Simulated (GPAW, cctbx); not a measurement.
# HfO₂: does the functional change the density? PBE, LDA, RPBE and r²SCAN

HfO₂, monoclinic, space group P2₁/c (No. 14), a = 5.163 Å, b = 5.219 Å, c = 5.343 Å and β = 99.6°. The same cell was run with PBE, LDA, RPBE and r²SCAN in GPAW, and the bars show how far three structure factors of the conventional cell lie from those by PBE. The cell and the atoms were relaxed with PBE first. Core electrons are frozen as in free atoms, for r²SCAN as in those by PBE.

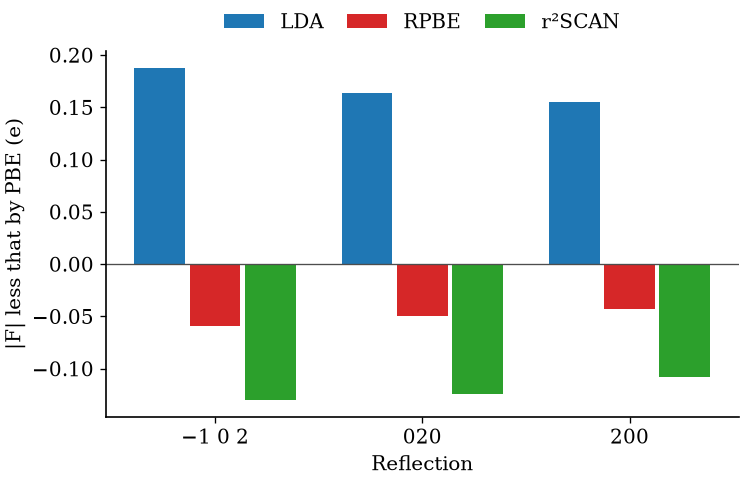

| functional | F(−1 0 2) (e) | F(020) (e) | F(200) (e) |
| --- | --- | --- | --- |
| PBE | 116.256 | 174.511 | 195.917 |
| LDA | 116.444 | 174.675 | 196.072 |
| RPBE | 116.197 | 174.461 | 195.874 |
| r²SCAN | 116.126 | 174.387 | 195.809 |

The largest difference is 0.188 e, by LDA on −1 0 2. For comparison, bonding itself changes |F| of −1 0 2 by −2.552 e with PBE, so the choice of functional is a small correction to it.

Values given without a source come from calculations.

Run times and hardware (HfO2), on shared hosts:

| program | run | level | atoms | k-mesh | cutoff | hardware | runs | wall time |
| --- | --- | --- | --- | --- | --- | --- | --- | --- |
| GPAW | SCF and density | PBE | 12 | 4×4×4 | 550 eV | 8 MPI ranks of Arm Neoverse N1 | 1 | 72 s |
| cctbx | structure factors | – | – | – | – | 1 thread of Arm Neoverse N1 | 4 | 0.46 to 0.57 s each |
| GPAW | SCF and density | LDA | 12 | 4×4×4 | 550 eV | 8 MPI ranks of Arm Neoverse N1 | 1 | 69 s |
| GPAW | SCF and density | RPBE | 12 | 4×4×4 | 550 eV | 8 MPI ranks of Arm Neoverse N1 | 1 | 70 s |
| GPAW | SCF and density | r2SCAN | 12 | 4×4×4 | 550 eV | 8 MPI ranks of Arm Neoverse N1 | 1 | 8.2 min |

Each time is that of one step. Some steps read the files of earlier runs, which need not all be listed here.
